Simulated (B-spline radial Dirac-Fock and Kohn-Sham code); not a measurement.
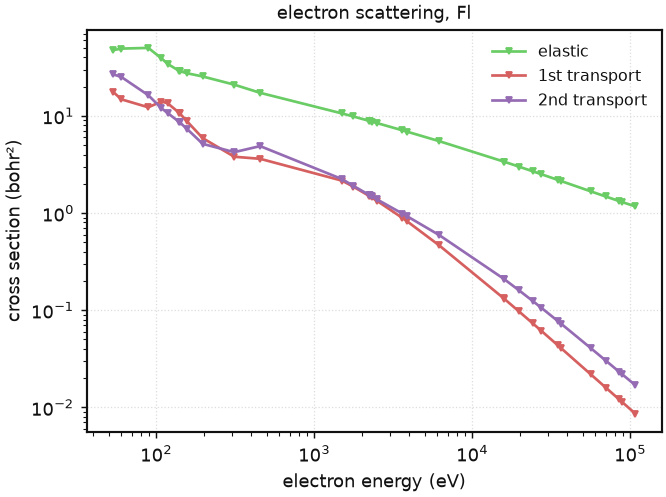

Integrated elastic and transport cross sections for electrons against energy. Species: neutral flerovium. The calculation used Dirac partial waves in the static Dirac–Fock field with Furness–McCarthy exchange, no polarisation or absorption (a B-spline radial atomic code).

Why does the transport cross section fall faster?

Answer. It weights each event by 1 − cos θ, and fast electrons are deflected by small angles: at 108 keV it is 140 times smaller than the elastic one.

What are the elastic and first transport cross sections at 15.8 keV?

Answer. 3.39 and 0.133 bohr².
